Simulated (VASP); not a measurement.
# The band structure of 1T-ZrSe₂ bilayer, by element

1T-ZrSe₂ bilayer; a = 3.790 Å in the plane. Computed with r²SCAN in VASP (a plane-wave cutoff of 350 eV and 9 × 9 × 1 k-points). The size of the dots shows how much of each state lies on each element, as shares of the weight projected on atoms.

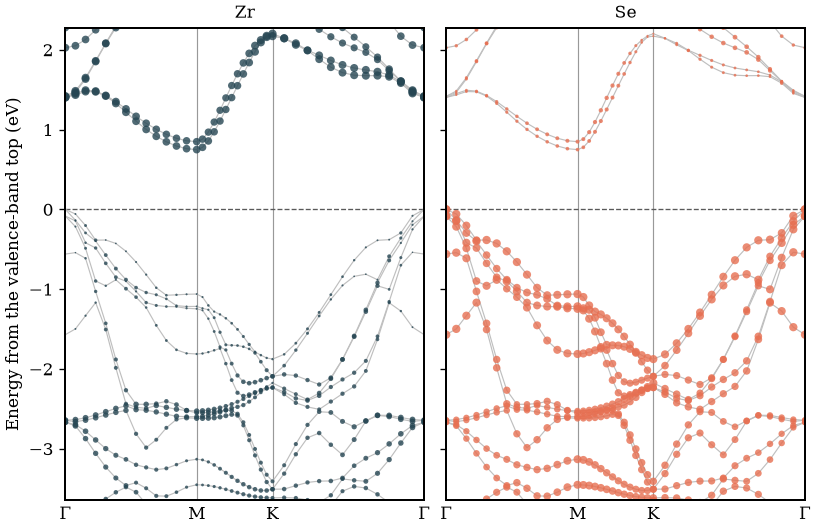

At the valence-band top, at Γ, 98 % of the weight lies on Se and 2 % on Zr. At the conduction-band bottom, at M, 82 % of the weight lies on Zr and 18 % on Se. Along this path the valence-band top lies at Γ and the conduction-band bottom at M. That makes an indirect gap of 0.75 eV. Vertical transitions start at 1.40 eV, at Γ. Spin–orbit coupling isn't included.

Cost of the run (VASP, SCF and bands, r2SCAN+rVV10, ZrSe2, 6 atoms, k-mesh 9×9×1, cutoff 350 eV): 6.5 min of wall time on 4 MPI ranks of Intel Xeon Platinum 8259CL at 2.50GHz (Skylake/Cascade Lake), shared host.
